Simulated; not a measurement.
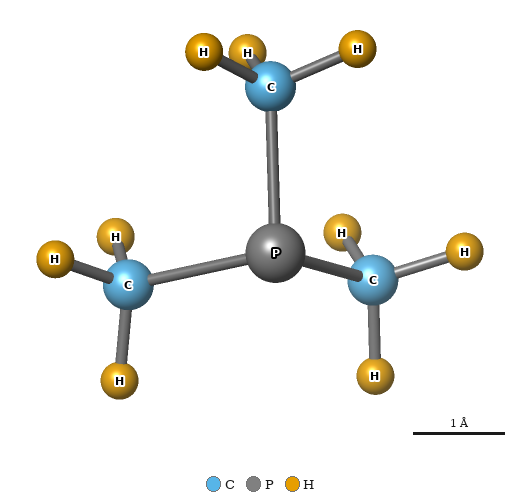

The structure as given in the input (ball-and-stick view, seen at a tilt). Bond lengths as drawn: C–H 1.08 Å and C–P 1.84 Å.

# C₃H₉P (charge +1): geometry relaxation

The run: geometry relaxation of C₃H₉P, charge +1, multiplicity 2. Method and program: HF/STO-3G, UHF.

The geometry was optimised with HF/STO-3G.

The input
```yaml
crystal:
  periodic: [false, false, false]
  atoms:
    - {symbol: C, position_ang: [-0.499789, 1.415346, -0.580811]}
    - {symbol: P, position_ang: [0.664165, -0.007543, -0.678517]}
    - {symbol: C, position_ang: [1.186681, -0.047178, 1.086235]}
    - {symbol: C, position_ang: [-0.573126, -1.369461, -0.621649]}
    - {symbol: H, position_ang: [-1.054924, 1.508916, -1.506590]}
    - {symbol: H, position_ang: [0.048849, 2.338214, -0.434841]}
    - {symbol: H, position_ang: [-1.215016, 1.321171, 0.228663]}
    - {symbol: H, position_ang: [0.349384, -0.034993, 1.775039]}
    - {symbol: H, position_ang: [1.768025, -0.939801, 1.284377]}
    - {symbol: H, position_ang: [1.814436, 0.807165, 1.309884]}
    - {symbol: H, position_ang: [-0.073907, -2.323862, -0.503765]}
    - {symbol: H, position_ang: [-1.132071, -1.406155, -1.549135]}
    - {symbol: H, position_ang: [-1.282708, -1.261821, 0.191108]}
basis:
  gaussian:
    orbitals: STO-3G
total_charge: 1
magnetization:
  spin_polarized: true
  initial_magnetization: 1
hamiltonian:
  xc: hf
relax: {}
```

Hardware: 1 thread of Arm Neoverse V2, 24 GiB of memory available, shared host.

Launched with:
```bash
dft run input.yaml --threads 1 --pin off --max-ram 3480MiB --events-out events.jsonl --progress --plain --runs-dir runs
```

What the program printed
```
The last accepted step is kept in runs//last_step.txt (removed where the run ends without a failure and the disk answers)
Functional definition: HF
  name "HF"
  exchange = exact_x
  correlation = 0
467 factors; integrals over basis functions are off by at most 9.8e-6 eV
mean field evaluation 1: about -12357.9009 eV, gradient 1.0e1 eV
mean field evaluation 2: about -12358.0271 eV, gradient 1.0e1 eV
mean field evaluation 4: about -12358.9943 eV, gradient 1.0e0 eV
mean field evaluation 8: about -12359.0119 eV, gradient 9.1e-3 eV
mean field -12359.01188705 eV, -454.1853096099 hartree, gradient 1.6e-5 eV, S^2 0.752133; 0 other end points of the search recorded, 0 dependent functions left out
the calculation of the forces begins
reference -12359.01188705 eV, -454.1853096099 hartree; 21, 20 occupied and 12, 13 virtual orbitals, 467 factors
relax step   1: F+E_penalty+E_count = -12359.01188705 eV  Δ(F+E_penalty+E_count) = +0.000e0 eV  max|allowed force component| = 3.482e0 eV/Å  Δτ_max = 0.0000 Å  (31 SCF iters, accepted)
these checks for a lower state are left out or cut short: starts, cluster_reference, orbital_swaps, neighbouring_geometries, increment
467 factors; integrals over basis functions are off by at most 1.9e-5 eV
mean field evaluation 16: about -12359.6596 eV, gradient 7.4e-5 eV
mean field -12359.65955142 eV, -454.2091108364 hartree, gradient 7.4e-5 eV, S^2 0.752438; 0 other end points of the search recorded, 0 dependent functions left out
the calculation of the forces begins
reference -12359.65955142 eV, -454.2091108364 hartree; 21, 20 occupied and 12, 13 virtual orbitals, 467 factors
relax step   2: F+E_penalty+E_count = -12359.65955142 eV  Δ(F+E_penalty+E_count) = -6.477e-1 eV  max|allowed force component| = 7.140e-1 eV/Å  Δτ_max = 0.1943 Å  (29 SCF iters, accepted)
these checks for a lower state are left out or cut short: starts, cluster_reference, orbital_swaps, neighbouring_geometries, increment
467 factors; integrals over basis functions are off by at most 1.7e-5 eV
mean field -12359.82853589 eV, -454.2153209012 hartree, gradient 7.3e-5 eV, S^2 0.753354; 0 other end points of the search recorded, 0 dependent functions left out
the calculation of the forces begins
reference -12359.82853589 eV, -454.2153209012 hartree; 21, 20 occupied and 12, 13 virtual orbitals, 467 factors
relax step   3: F+E_penalty+E_count = -12359.82853589 eV  Δ(F+E_penalty+E_count) = -1.690e-1 eV  max|allowed force component| = 3.743e-1 eV/Å  Δτ_max = 0.1698 Å  (30 SCF iters, accepted)
these checks for a lower state are left out or cut short: starts, cluster_reference, orbital_swaps, neighbouring_geometries, increment
467 factors; integrals over basis functions are off by at most 1.8e-5 eV
mean field -12359.87995392 eV, -454.2172104792 hartree, gradient 7.1e-5 eV, S^2 0.754623; 0 other end points of the search recorded, 0 dependent functions left out
the calculation of the forces begins
reference -12359.87995392 eV, -454.2172104792 hartree; 21, 20 occupied and 12, 13 virtual orbitals, 467 factors
relax step   4: F+E_penalty+E_count = -12359.87995392 eV  Δ(F+E_penalty+E_count) = -5.142e-2 eV  max|allowed force component| = 1.651e-1 eV/Å  Δτ_max = 0.1259 Å  (30 SCF iters, accepted)
these checks for a lower state are left out or cut short: starts, cluster_reference, orbital_swaps, neighbouring_geometries, increment
467 factors; integrals over basis functions are off by at most 1.8e-5 eV
mean field evaluation 32: about -12359.8831 eV, gradient 8.0e-5 eV
mean field -12359.88312400 eV, -454.2173269775 hartree, gradient 6.9e-5 eV, S^2 0.755049; 0 other end points of the search recorded, 0 dependent functions left out
the calculation of the forces begins
reference -12359.88312400 eV, -454.2173269775 hartree; 21, 20 occupied and 12, 13 virtual orbitals, 467 factors
relax step   5: F+E_penalty+E_count = -12359.88312400 eV  Δ(F+E_penalty+E_count) = -3.170e-3 eV  max|allowed force component| = 1.655e-1 eV/Å  Δτ_max = 0.0310 Å  (23 SCF iters, accepted)
these checks for a lower state are left out or cut short: starts, cluster_reference, orbital_swaps, neighbouring_geometries, increment
467 factors; integrals over basis functions are off by at most 1.8e-5 eV
mean field -12359.88414196 eV, -454.2173643867 hartree, gradient 7.1e-5 eV, S^2 0.754927; 0 other end points of the search recorded, 0 dependent functions left out
the calculation of the forces begins
reference -12359.88414196 eV, -454.2173643867 hartree; 21, 20 occupied and 12, 13 virtual orbitals, 467 factors
relax step   6: F+E_penalty+E_count = -12359.88414196 eV  Δ(F+E_penalty+E_count) = -1.018e-3 eV  max|allowed force component| = 8.572e-3 eV/Å  Δτ_max = 0.0079 Å  (24 SCF iters, accepted)
```

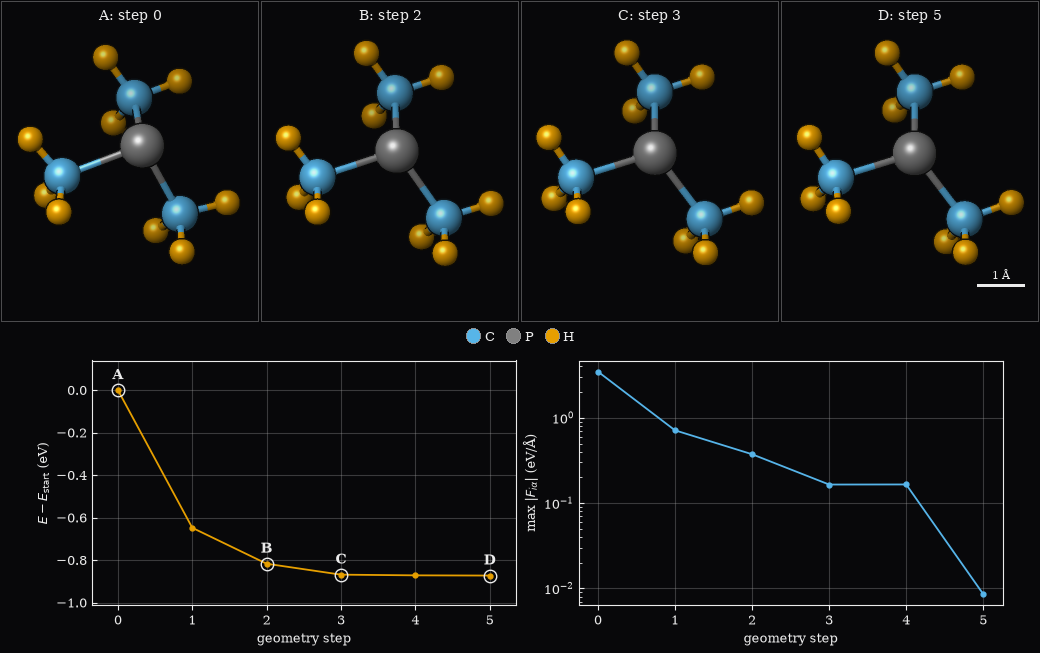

Frames of the relaxation (ball-and-stick view, seen at a tilt) above the curves, on which the letters mark them (the first geometry is step 0 here and step 1 in the log).

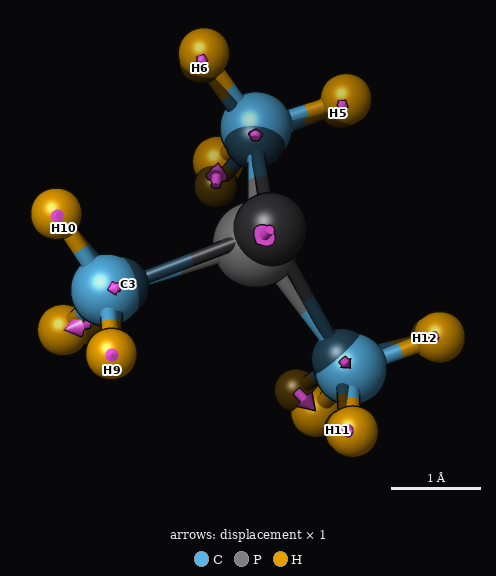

Start (faint) and end (solid) with the displacements as pink arrows, at true length (ball-and-stick view, seen at a tilt). The two geometries are laid on each other by the best rigid fit. The atom that moves furthest after the best rigid fit is P2 (0.42 Å). Largest moves by element: P 0.42 Å, H 0.33 Å, C 0.15 Å. Distances before and after: C1–P2 1.841 → 1.829 Å. Among the angles that change: C1–P2–C3 98.4° → 112.8°, P2–C1–H7 112.9° → 109.4°. The energy falls by 0.872 eV in 5 geometry steps. Largest force component: 3.5 eV/Å at the start, 0.0086 eV/Å at the end. (Atoms are counted from 1 in the order of the input.)

```
467 factors; integrals over basis functions are off by at most 1.8e-5 eV
mean field -12359.88414196 eV, -454.2173643867 hartree, gradient 7.0e-5 eV, S^2 0.754927; 1 other end points of the search recorded, 0 dependent functions left out
the calculation of the forces begins
reference -12359.88414196 eV, -454.2173643867 hartree; 21, 20 occupied and 12, 13 virtual orbitals, 467 factors
Total energy: -12359.88414196 eV, -454.2173643867 hartree
Atom 0 at    -0.565242     1.547452    -0.615615 Å, force     0.005673    -0.000048    -0.005817 eV/Å
Atom 1 at     0.373594    -0.004241    -0.381669 Å, force    -0.008390     0.000094     0.008572 eV/Å
Atom 2 at     1.278362    -0.051381     1.206747 Å, force     0.005700    -0.000060    -0.005792 eV/Å
Atom 3 at    -0.645432    -1.496840    -0.660284 Å, force     0.005680    -0.000086    -0.005811 eV/Å
Atom 4 at    -1.016768     1.555986    -1.602569 Å, force    -0.001677     0.001214    -0.000206 eV/Å
Atom 5 at     0.102670     2.397135    -0.515826 Å, force    -0.000900     0.001798     0.000535 eV/Å
Atom 6 at    -1.346388     1.613170     0.138162 Å, force    -0.000590    -0.002225     0.002339 eV/Å
Atom 7 at     0.565409    -0.044511     2.027929 Å, force    -0.003266     0.000086    -0.000308 eV/Å
Atom 8 at     1.877859    -0.954650     1.259036 Å, force     0.000481    -0.000654     0.001915 eV/Å
Atom 9 at     1.924732     0.817021     1.284916 Å, force     0.000505     0.000568     0.001937 eV/Å
Atom 10 at    -0.023189    -2.383046    -0.586263 Å, force    -0.001000    -0.001757     0.000490 eV/Å
Atom 11 at    -1.096260    -1.452512    -1.646598 Å, force    -0.001736    -0.001120    -0.000251 eV/Å
Atom 12 at    -1.429349    -1.543586     0.092031 Å, force    -0.000480     0.002190     0.002397 eV/Å
Dipole moment:     0.075937    -0.000862    -0.077578 e Å
```

Trajectory as extended XYZ (Å, eV, eV/Å), 6 frames, from step=1 to step=6
```
13
Properties=species:S:1:pos:R:3:forces:R:3 step=1 energy=-12359.01189
C    -0.4998    1.4153   -0.5808    0.5522   1.3995  -1.6521
P     0.6642   -0.0075   -0.6785   -3.4088   0.0387   3.4825
C     1.1867   -0.0472    1.0862    2.2338  -0.0592   0.0101
C    -0.5731   -1.3695   -0.6216    0.4787  -1.3774  -1.6932
H    -1.0549    1.5089   -1.5066   -0.0734  -0.0015  -0.1031
H     0.0488    2.3382   -0.4348    0.0661   0.1031   0.0321
H    -1.2150    1.3212    0.2287    0.2694  -0.6660   0.2377
H     0.3494   -0.0350    1.7750   -0.5235   0.0219  -0.5460
H     1.7680   -0.9398    1.2844    0.0541  -0.1121   0.0228
H     1.8144    0.8072    1.3099    0.0599   0.1084   0.0261
H    -0.0739   -2.3239   -0.5038    0.0604  -0.1074   0.0290
H    -1.1321   -1.4062   -1.5491   -0.0730   0.0085  -0.1030
H    -1.2827   -1.2618    0.1911    0.3041   0.6434   0.2571
13
Properties=species:S:1:pos:R:3:forces:R:3 step=2 energy=-12359.65955
C    -0.5201    1.4946   -0.6212   -0.0116  -0.5870   0.4664
P     0.5282   -0.0060   -0.5396    0.1256  -0.0014  -0.1283
C     1.2609   -0.0499    1.1393   -0.7140   0.0222  -0.2279
C    -0.5976   -1.4463   -0.6644    0.0190   0.5729   0.4834
H    -1.0739    1.5464   -1.5484    0.0048   0.0572  -0.1824
H     0.0549    2.3946   -0.4524    0.1078   0.1348  -0.0823
H    -1.2083    1.3365    0.2098   -0.1799   0.4930  -0.1962
H     0.3746   -0.0356    1.7744    0.4073  -0.0164   0.3843
H     1.8171   -0.9613    1.3098    0.1698  -0.0858  -0.0192
H     1.8646    0.8253    1.3359    0.1741   0.0773  -0.0169
H    -0.0708   -2.3799   -0.5230    0.1008  -0.1377  -0.0863
H    -1.1530   -1.4414   -1.5920    0.0018  -0.0522  -0.1840
H    -1.2767   -1.2770    0.1718   -0.2055  -0.4768  -0.2105
13
Properties=species:S:1:pos:R:3:forces:R:3 step=3 energy=-12359.82854
C    -0.5419    1.5222   -0.6201   -0.1802  -0.1382   0.2927
P     0.4653   -0.0053   -0.4754   -0.2712   0.0031   0.2771
C     1.2718   -0.0507    1.1727   -0.3480   0.0073   0.1269
C    -0.6208   -1.4727   -0.6641   -0.1729   0.1388   0.2967
H    -1.0466    1.5628   -1.5804    0.0489  -0.0341  -0.0094
H     0.0753    2.4058   -0.4910    0.0376  -0.0425  -0.0204
H    -1.2897    1.4826    0.1807    0.2160   0.1299  -0.3230
H     0.4668   -0.0402    1.9170    0.3743  -0.0075  -0.1666
H     1.8580   -0.9567    1.2913   -0.0017   0.0099  -0.0595
H     1.9051    0.8191    1.3172   -0.0022  -0.0080  -0.0598
H    -0.0510   -2.3910   -0.5619    0.0398   0.0411  -0.0191
H    -1.1265   -1.4583   -1.6245    0.0506   0.0317  -0.0085
H    -1.3658   -1.4176    0.1385    0.2091  -0.1315  -0.3270
13
Properties=species:S:1:pos:R:3:forces:R:3 step=4 energy=-12359.87995
C    -0.5627    1.5461   -0.6172    0.1596   0.0008  -0.1650
P     0.3897   -0.0044   -0.3981   -0.0819   0.0009   0.0837
C     1.2794   -0.0514    1.2036    0.1627  -0.0019  -0.1619
C    -0.6428   -1.4956   -0.6619    0.1594  -0.0044  -0.1651
H    -1.0267    1.5600   -1.6013    0.0834  -0.0013   0.0988
H     0.0972    2.4045   -0.5101   -0.0589  -0.1081  -0.0393
H    -1.3353    1.5934    0.1419   -0.1208   0.0136   0.1139
H     0.5531   -0.0438    2.0085   -0.1061   0.0009   0.1284
H     1.8767   -0.9583    1.2692   -0.0500   0.1145  -0.0331
H     1.9239    0.8204    1.2951   -0.0560  -0.1106  -0.0365
H    -0.0290   -2.3903   -0.5809   -0.0531   0.1122  -0.0361
H    -1.1064   -1.4560   -1.6453    0.0833  -0.0061   0.0987
H    -1.4171   -1.5246    0.0964   -0.1214  -0.0106   0.1136
13
Properties=species:S:1:pos:R:3:forces:R:3 step=5 energy=-12359.88312
C    -0.5643    1.5461   -0.6156   -0.1314   0.0782   0.0749
P     0.3681   -0.0042   -0.3760    0.0838  -0.0010  -0.0857
C     1.2777   -0.0513    1.2052   -0.0397  -0.0014   0.1655
C    -0.6444   -1.4956   -0.6602   -0.1354  -0.0733   0.0726
H    -1.0149    1.5531   -1.6028    0.0036   0.0078  -0.0081
H     0.1050    2.3945   -0.5156    0.0023   0.0068  -0.0094
H    -1.3486    1.6170    0.1374    0.0652  -0.0074  -0.0614
H     0.5678   -0.0446    2.0317    0.0572  -0.0005  -0.0693
H     1.8767   -0.9549    1.2558    0.0118   0.0007   0.0000
H     1.9236    0.8174    1.2817    0.0118  -0.0013   0.0000
H    -0.0207   -2.3806   -0.5860    0.0019  -0.0067  -0.0096
H    -1.0942   -1.4497   -1.6468    0.0032  -0.0078  -0.0083
H    -1.4317   -1.5472    0.0912    0.0655   0.0058  -0.0613
13
Properties=species:S:1:pos:R:3:forces:R:3 step=6 energy=-12359.88414
C    -0.5652    1.5475   -0.6156    0.0057   0.0000  -0.0058
P     0.3736   -0.0042   -0.3817   -0.0084   0.0001   0.0086
C     1.2784   -0.0514    1.2067    0.0057  -0.0001  -0.0058
C    -0.6454   -1.4968   -0.6603    0.0057  -0.0001  -0.0058
H    -1.0168    1.5560   -1.6026   -0.0017   0.0012  -0.0002
H     0.1027    2.3971   -0.5158   -0.0009   0.0018   0.0005
H    -1.3464    1.6132    0.1382   -0.0006  -0.0022   0.0023
H     0.5654   -0.0445    2.0279   -0.0033   0.0001  -0.0003
H     1.8779   -0.9546    1.2590    0.0005  -0.0007   0.0019
H     1.9247    0.8170    1.2849    0.0005   0.0006   0.0019
H    -0.0232   -2.3830   -0.5863   -0.0010  -0.0018   0.0005
H    -1.0963   -1.4525   -1.6466   -0.0017  -0.0011  -0.0003
H    -1.4293   -1.5436    0.0920   -0.0005   0.0022   0.0024
```

Key numbers

| quantity | value |
| --- | --- |
| outcome | converged |
| total energy | −454.217364 hartree |
| basis functions | 33 |
| largest force | 0.012 eV/Å |
| ⟨S²⟩ | 0.755 |
| SCF solution under orbital rotations | stable |
| wall time | 4.8 s |
| peak memory | 0.089 GiB |
